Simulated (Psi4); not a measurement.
# Run report: NH3S, single-point calculation

NH3S (Thiohydroxylamine), SMILES NS, computed with MP2/def2-TZVPP, RHF (Psi4 1.11).

The geometry comes from this level: GFN2-xTB.

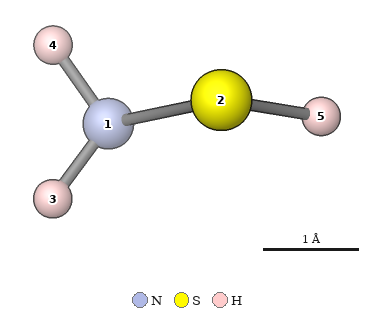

*The structure as given in the input (ball-and-stick view, seen at a tilt; atoms are numbered from 1 in the order of the input).*

**Input file (run.py)**
```python
import psi4

psi4.set_memory(1600000000)
psi4.set_num_threads(1)
psi4.set_output_file('h3ns.out', False)

geom = psi4.geometry("""
0 1
N     -0.162760    -0.507400    -0.231700
S      0.168270     0.954370     0.610330
H      0.015040    -1.300690     0.375430
H     -1.135990    -0.524720    -0.519210
H      1.115440     1.378440    -0.234860
units angstrom
symmetry c1
""")

psi4.set_options({
    'basis': 'def2-TZVPP',
    'reference': 'rhf',
    'scf_type': 'df',
    'num_frozen_docc': 6,
    'soscf': True,
})

e_tot = psi4.energy('mp2')
print(f'mp2 energy: {e_tot:.10f} Eh')
```

Run on 1 thread of Intel Xeon @ 2.50GHz (Skylake/Cascade Lake), 64 GiB of memory available, shared host.

Launched with:
```bash
python run.py
```

**What the program printed**
```
Psi4 1.11 release

   => Loading Basis Set <=

    Name: DEF2-TZVPP
    Role: ORBITAL
    Keyword: BASIS

         ---------------------------------------------------------
                                   SCF
                              RHF Reference
                        1 Threads,   1525 MiB Core
         ---------------------------------------------------------

  ==> Geometry <==

    Molecular point group: c1
    Full point group: C1

    Geometry (in Angstrom), charge = 0, multiplicity = 1:

       Center              X                  Y                   Z               Mass
    ------------   -----------------  -----------------  -----------------  -----------------
         N           -0.225930084346    -0.975934790023    -0.555941764227    14.003074004430
         S            0.105099915654     0.485835209977     0.286088235773    31.972071174400
         H           -0.048130084346    -1.769224790023     0.051188235773     1.007825032230
         H           -1.199160084346    -0.993254790023    -0.843451764227     1.007825032230
         H            1.052269915654     0.909905209977    -0.559101764227     1.007825032230

  Running in c1 symmetry.

  Rotational constants: A =      4.89234  B =      0.47606  C =      0.46687 [cm^-1]
  Rotational constants: A = 146668.63899  B =  14271.97721  C =  13996.46912 [MHz]
  Nuclear repulsion =   57.857555781224306

  Charge       = 0
  Multiplicity = 1
  Electrons    = 26
  Nalpha       = 13
  Nbeta        = 13

  ==> Algorithm <==

  SCF Algorithm Type is DF.
  DIIS enabled.
  MOM disabled.
  Fractional occupation disabled.
  Guess Type is SAD.
  Energy threshold   = 1.00e-08
  Density threshold  = 1.00e-08
  Integral threshold = 1.00e-12

  ==> Primary Basis <==

  Basis Set: DEF2-TZVPP
    Blend: DEF2-TZVPP
    Number of shells: 43
    Number of basis functions: 115
    Number of Cartesian functions: 129
    Spherical Harmonics?: true
    Max angular momentum: 3

   => Loading Basis Set <=

    Name: (DEF2-TZVPP AUX)
    Role: JKFIT
    Keyword: DF_BASIS_SCF

  ==> Integral Setup <==

  DFHelper Memory: AOs need 0.029 GiB; user supplied 1.118 GiB.
  SCF_SUBTYPE=INCORE selected. In-core MEM_DF algorithm will be used.
  Using in-core AOs.

  ==> MemDFJK: Density-Fitted J/K Matrices <==

    J tasked:                   Yes
    K tasked:                   Yes
    wK tasked:                   No
    Memory [MiB]:              1144
    Algorithm:                 Core
    Schwarz Cutoff:           1E-12
    Mask sparsity (%):       0.1664
    Fitting Condition:        1E-10

   => Auxiliary Basis Set <=

  Basis Set: (DEF2-TZVPP AUX)
    Blend: DEF2-UNIVERSAL-JKFIT
    Number of shells: 81
    Number of basis functions: 259
    Number of Cartesian functions: 308
    Spherical Harmonics?: true
    Max angular momentum: 4

  Minimum eigenvalue in the overlap matrix is 1.0668933019E-03.
  Reciprocal condition number of the overlap matrix is 1.7138010972E-04.
    Using symmetric orthogonalization.

  ==> Pre-Iterations <==

  SCF Guess: Superposition of Atomic Densities via on-the-fly atomic UHF (no occupation information).

   -------------------------
    Irrep   Nso     Nmo
   -------------------------
     A        115     115
   -------------------------
    Total     115     115
   -------------------------

  ==> Iterations <==

                           Total Energy        Delta E     RMS |[F,P]|

   @DF-RHF iter SAD:  -453.30354030830944   -4.53304e+02   0.00000e+00
   @DF-RHF iter   1:  -453.67440619418875   -3.70866e-01   3.29767e-03 DIIS/ADIIS
   @DF-RHF iter   2:  -453.72716007901022   -5.27539e-02   1.61661e-03 DIIS/ADIIS
   @DF-RHF iter   3:  -453.74097549088964   -1.38154e-02   3.63710e-04 SOSCF, nmicro=5
   @DF-RHF iter   4:  -453.74228798591588   -1.31250e-03   4.08989e-06 SOSCF, nmicro=5
   @DF-RHF iter   5:  -453.74228815449561   -1.68580e-07   8.47909e-08 SOSCF, nmicro=5
   @DF-RHF iter   6:  -453.74228815454808   -5.24665e-11   2.35664e-09 SOSCF, nmicro=conv
  Energy and wave function converged.

  ==> Post-Iterations <==

    Orbital Energies [Eh]
    ---------------------

    Doubly Occupied:

       1A    -91.971375     2A    -15.579692     3A     -8.972967
       4A     -6.654509     5A     -6.653543     6A     -6.652807
       7A     -1.190377     8A     -0.916022     9A     -0.674906
      10A     -0.586704    11A     -0.553965    12A     -0.407017
      13A     -0.366818

    Virtual:

      14A      0.115284    15A      0.159301    16A      0.195294
      17A      0.197097    18A      0.343327    19A      0.411742
      20A      0.425245    21A      0.432452    22A      0.446076
      23A      0.492340    24A      0.496156    25A      0.531439
      26A      0.541641    27A      0.599237    28A      0.620238
      29A      0.643679    30A      0.678717    31A      0.708482
      32A      0.898408    33A      0.956634    34A      0.971212
      35A      1.030212    36A      1.050653    37A      1.100508
      38A      1.165935    39A      1.167004    40A      1.367510
      41A      1.369220    42A      1.442863    43A      1.580065
      44A      1.616952    45A      1.653394    46A      1.653912
      47A      1.680501    48A      1.792520    49A      1.853605
      50A      1.874803    51A      1.887220    52A      1.903786
      53A      1.950283    54A      2.037026    55A      2.091071
      56A      2.091312    57A      2.205642    58A      2.213373
      59A      2.249973    60A      2.396503    61A      2.497079
      62A      2.577835    63A      2.581091    64A      2.644869
      65A      2.696356    66A      2.936069    67A      3.039375
      68A      3.287576    69A      3.356341    70A      3.469069
      71A      3.548250    72A      3.578447    73A      3.624924
      74A      3.636322    75A      3.721861    76A      3.764391
      77A      3.901289    78A      3.957200    79A      3.971834
      80A      4.004542    81A      4.147850    82A      4.166957
      83A      4.194570    84A      4.242001    85A      4.301467
      86A      4.319622    87A      4.324712    88A      4.402896
      89A      4.555699    90A      4.579715    91A      4.721408
      92A      4.866007    93A      4.937500    94A      5.002031
      95A      5.224974    96A      5.231279    97A      5.371806
      98A      5.786697    99A      5.854248   100A      5.899392
     101A      6.083191   102A      6.097331   103A      6.330599
     104A      6.797653   105A      6.860402   106A      7.320251
     107A      7.353829   108A      7.378934   109A      7.429488
     110A      8.048541   111A      9.548034   112A      9.840378
     113A      9.972167   114A     20.767588   115A     33.635966

    Final Occupation by Irrep:
              A
    DOCC [    13 ]
    NA   [    13 ]
    NB   [    13 ]

  @DF-RHF Final Energy:  -453.74228815454808

   => Energetics <=

    Nuclear Repulsion Energy =             57.8575557812243062
    One-Electron Energy =                -740.8382838529007586
    Two-Electron Energy =                 229.2384399171284031
    Total Energy =                       -453.7422881545480777

Computation Completed

Properties will be evaluated at   0.000000,   0.000000,   0.000000 [a0]

Properties computed using the SCF density matrix

 Multipole Moments:

 ------------------------------------------------------------------------------------
     Multipole            Electronic (a.u.)      Nuclear  (a.u.)        Total (a.u.)
 ------------------------------------------------------------------------------------

 L = 1.  Multiply by 2.5417464519 to convert [e a0] to [Debye]
 Dipole X            :         -0.0348802           -0.1793958           -0.2142761
 Dipole Y            :          1.3819926           -1.7210766           -0.3390841
 Dipole Z            :          1.2404385           -1.2576994           -0.0172609
 Magnitude           :                                                    0.4014850

 ------------------------------------------------------------------------------------

	total time  =          3 seconds =       0.05 minutes

  //>>>>>>>>>>>>>>>>>>>>>>>>>>>>>>>>>>>//
  //               DFMP2               //
  //<<<<<<<<<<<<<<<<<<<<<<<<<<<<<<<<<<<//

   => Loading Basis Set <=

    Name: (DEF2-TZVPP AUX)
    Role: RIFIT
    Keyword: DF_BASIS_MP2

	 --------------------------------------------------------
	                          DF-MP2
	      2nd-Order Density-Fitted Moller-Plesset Theory
	              RMP2 Wavefunction,   1 Threads

	 --------------------------------------------------------

   => Auxiliary Basis Set <=

  Basis Set: (DEF2-TZVPP AUX)
    Blend: DEF2-TZVPP-RI
    Number of shells: 85
    Number of basis functions: 289
    Number of Cartesian functions: 357
    Spherical Harmonics?: true
    Max angular momentum: 4

	 --------------------------------------------------------
	                 NBF =   115, NAUX =   289
	 --------------------------------------------------------
	   CLASS    FOCC     OCC    AOCC    AVIR     VIR    FVIR
	   PAIRS       6      13       7     102     102       0
	 --------------------------------------------------------

	-----------------------------------------------------------
	 ==================> DF-MP2 Energies <====================
	-----------------------------------------------------------
	 Reference Energy          =    -453.7422881545480777 [Eh]
	 Singles Energy            =      -0.0000000000000000 [Eh]
	 Same-Spin Energy          =      -0.0919724027370920 [Eh]
	 Opposite-Spin Energy      =      -0.3067544510247164 [Eh]
	 Correlation Energy        =      -0.3987268537618084 [Eh]
	 Total Energy              =    -454.1410150083098642 [Eh]
	-----------------------------------------------------------
	 ================> DF-SCS-MP2 Energies <==================
	-----------------------------------------------------------
	 SCS Same-Spin Scale       =       0.3333333333333333 [-]
	 SCS Opposite-Spin Scale   =       1.2000000000000000 [-]
	 SCS Same-Spin Energy      =      -0.0306574675790307 [Eh]
	 SCS Opposite-Spin Energy  =      -0.3681053412296597 [Eh]
	 SCS Correlation Energy    =      -0.3987628088086903 [Eh]
	 SCS Total Energy          =    -454.1410509633567472 [Eh]
	-----------------------------------------------------------

	total time  =          0 seconds =       0.00 minutes
```

**Standard output**
```
mp2 energy: -454.1410150083 Eh
```

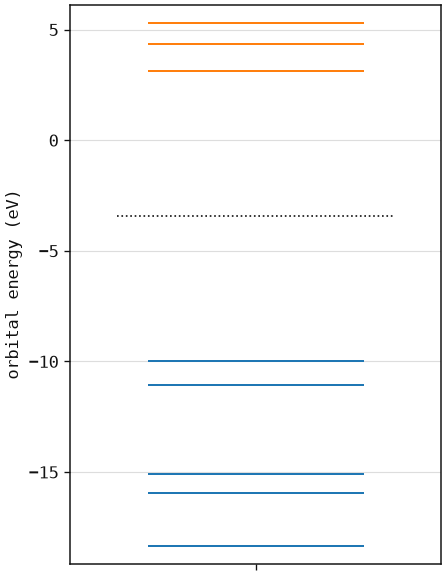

*Orbital energies near the frontier (SCF reference); the dotted line parts filled from empty levels, and levels within 0.02 eV of each other stand side by side.*

Highest filled −9.98 eV, lowest empty 3.14 eV, 13.12 eV apart.

**Key numbers**

```json
{"quantity": "outcome", "value": "converged"}
{"quantity": "total energy", "value": "−454.141015 hartree"}
{"quantity": "SCF energy", "value": "−453.742288 hartree"}
{"quantity": "MP2 energy", "value": "−454.141015 hartree"}
{"quantity": "correlation energy", "value": "−0.398727 hartree"}
{"quantity": "basis functions", "value": "115"}
{"quantity": "HOMO of the SCF reference", "value": "−9.98 eV"}
{"quantity": "LUMO of the SCF reference", "value": "3.14 eV"}
{"quantity": "wall time", "value": "5.4 s"}
{"quantity": "peak memory", "value": "0.22 GiB"}
```
